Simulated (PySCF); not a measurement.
## Electronic structure of C$_{5}$H$_{4}$F$_{2}$ (SMILES C#C/C(=C/F)CF) in real space

The calculation's input:

```
{"job": {"kind": "nmr", "xc": "PBE0", "basis": "pcSseg-1"}, "charge": 0, "multiplicity": 1}
C      2.341288    -0.774248    -0.018415
C      1.255639    -0.265301    -0.071816
C     -0.060527     0.249478    -0.126398
C     -0.267957     1.563091    -0.194153
F     -1.498709     2.088951    -0.253134
C     -1.184966    -0.754054    -0.103215
F     -1.119617    -1.532200     1.026842
H      3.301262    -1.194289     0.029189
H      0.508259     2.313096    -0.222781
H     -1.111267    -1.438230    -0.957590
H     -2.157981    -0.253623    -0.094574
```

Command:

```sh
OMP_NUM_THREADS=1 python probes_run.py task.json out
```

Geometry: GFN2-xTB.

These are results of PySCF 2.14.0, PBE0/pcSseg-1, SCF density, gas phase, non-relativistic, not measurements.

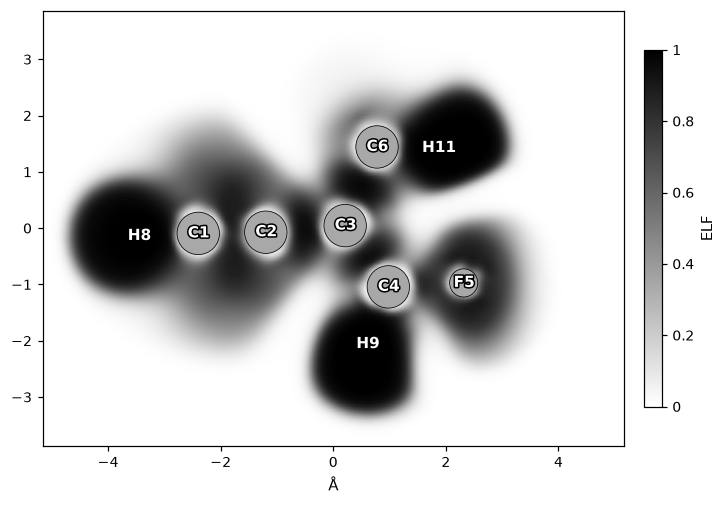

Figure 1. Electron localisation function on the plane of atoms C4, C3 and C6. Grey discs cover the atomic cores.

Question: What does the map show?

Answer: Atoms in the plane: C, F and H. C–C (1.20 Å): the ELF peaks at about 0.85 between the atoms (a multiple bond). C–F (1.34 Å): the ELF peaks at about 0.85 between the atoms, as expected for a shared but strongly polarised pair. C–H (1.05 Å): the ELF climbs to about 1 towards the hydrogen, as it does in any bond to H; an ordinary covalent bond to hydrogen. C–C (1.33 Å): the ELF peaks at about 0.95 between the atoms: a short, multiple covalent bond. The ELF also peaks beside F5, away from the bonds: lone-pair regions.

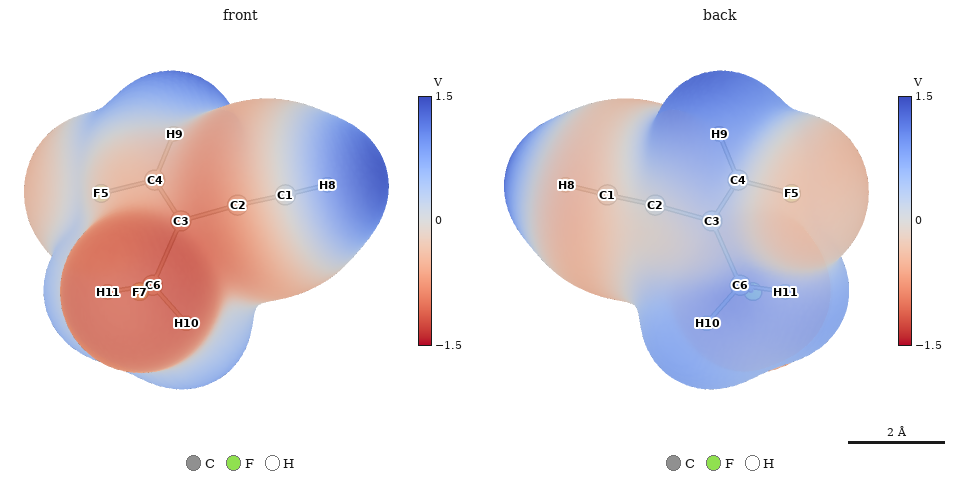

Figure 2. The molecular electrostatic potential painted on the density surface at 0.001 e/bohr³, seen from the front and from behind; red is negative and blue positive.

Question: Which sites attract a positive test charge, and which a negative one?

Answer: A positive charge is drawn to the negative regions and a negative charge to the positive ones. The most negative region (about −1.1 V) lies over F7, the most positive (about +1.3 V) over H8.

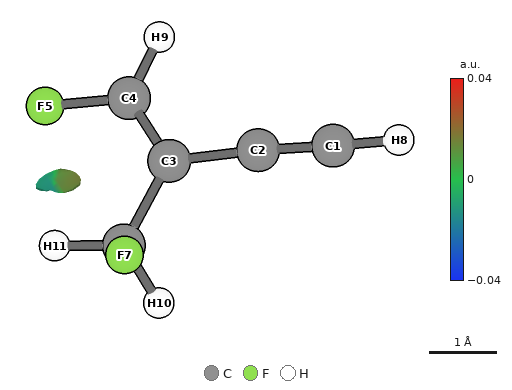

Figure 3. Non-covalent interaction (NCI) plot: the surface where the reduced density gradient is 0.5, for densities under 0.05 a.u., coloured by sign(λ₂)ρ; seen at a tilt.

Question: What holds or crowds the atoms apart from the covalent bonds?

Answer: Between H11 and C6 on one side and F5 and C4 on the other: a weak contact, attractive (blue-green) on one side and crowded (olive to red) on the other.

The PBE0/pcSseg-1 NMR shielding run behind this (11 atoms in its input) took 25 s on one thread of Arm Neoverse N1, with a peak memory of 0.72 GiB. The host was shared, so the time is rough.
